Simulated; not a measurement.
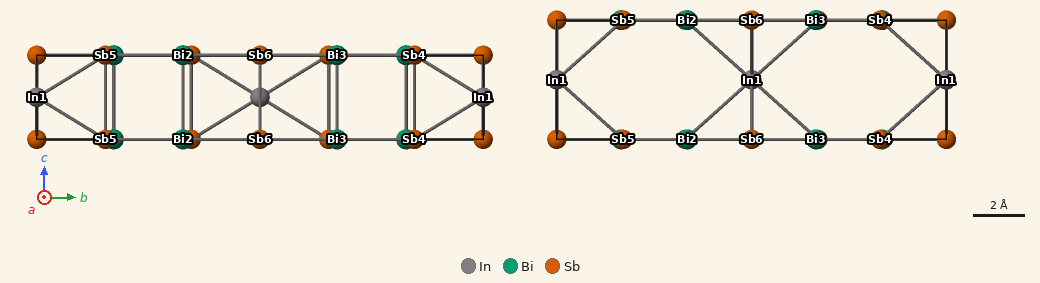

Two geometries of solid InBi2Sb3 (built on the SrCu2O3-65 type type), drawn at one scale. One is the start of a relaxation, the other its converged end. Style: ball-and-stick. Shown: the conventional cell (2 times the calculation's cell), along the a axis. Lengths and directions refer to the drawn axes.

All numbers below come from DFT, PBEsol, plane waves, PAW. (plane-wave cutoff 420 eV; k-point mesh 4 × 4 × 4; occupations fermi dirac; smearing width 0.03 eV; no spin polarisation; cell and atoms relaxed; force threshold 0.01 eV/Å; at most 120 steps)

Question: Which geometry has the lower energy?

Answer: The left one is the relaxed one. The largest moves relative to the cell, 0.29 Å, are those of Sb4 and Sb5. Sb5 goes along −b. By element the largest moves are Sb 0.29 Å, Bi 0.13 Å. In stays in place. Cell: a 5.300 → 6.091 Å (+14.9 %), b 15.441 → 17.691 Å (+14.6 %), c 4.727 → 3.336 Å (−29.4 %). Volume −7.0 %. Among the contacts that change: Sb4–Sb4 4.727 → 3.336 Å, Bi2–Bi2 4.727 → 3.336 Å, In1–In1 4.727 → 3.336 Å, Bi2–Sb5 2.540 → 3.069 Å. Bond angles that change, for instance: Sb4–Bi2–Sb4 176.6° → 167.8°, Bi2–Sb4–Bi2 176.6° → 167.8°, Sb4–Bi2–Sb5 88.3° → 96.1°. The space group stays Cmmm (No. 65). Over 13 accepted moves (16 points after the start) the energy falls by 1157 meV per atom. Largest force component: 4.7 eV/Å at the start, 0.00015 eV/Å at the end. Pressure: 19.67 GPa at the start and 0.00 GPa at the end. The line search rejected the trial step at point 10 of the run. The SCF was repeated twice at an unchanged geometry on a basis and grid sized afresh for the cell, which shifted the energy by 5.1 meV per atom at most.

The PBEsol relaxation behind this (6 atoms in its input) took 87 s of wall time on 2 threads of Arm Neoverse V2, with a peak memory of 0.62 GiB. Launch command: `dft run input.yaml --threads 2 --pin off --max-ram 2211MiB --backend cpu --events-out ev --progress --plain --runs-dir out`. The host was shared with other jobs. The program was a development build.
